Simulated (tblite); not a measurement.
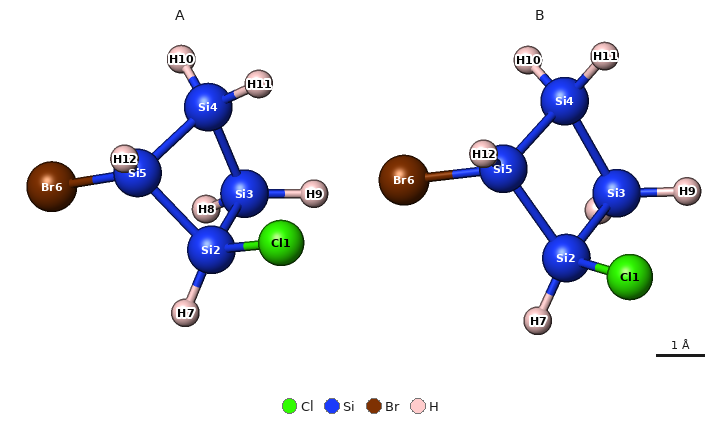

Two geometries of Si$_{4}$H$_{6}$BrCl, drawn at one scale. One is the start of a relaxation, the other its converged end. Style: ball-and-stick. Shown from a free direction.

These are results of tblite, GFN2-xTB geometry optimisation, gas phase, not measurements. 

> Which geometry has the lower energy?

Structure B is the relaxed one. The largest moves after the best rigid fit, 0.75 Å, are those of Cl1 and H11. Largest moves by element: Cl 0.75 Å, H 0.75 Å, Br 0.69 Å, Si 0.28 Å. Near-neighbour distances that change, for instance: Si2–Si4 3.060 → 3.367 Å, Si2–Si3 2.244 → 2.376 Å, Si2–Si5 2.242 → 2.370 Å, Cl1–Si2 2.090 → 2.063 Å. Among the angles between lasting bonds that change: Br6–Si5–H12 116.5° → 98.1°, Cl1–Si2–H7 117.2° → 103.2°, Si2–Si5–H12 113.3° → 125.2°. The energy falls by 23.3 kcal/mol in 71 geometry steps. Cost: 1.4 s on 1 thread of Arm Neoverse N1, on a shared host.
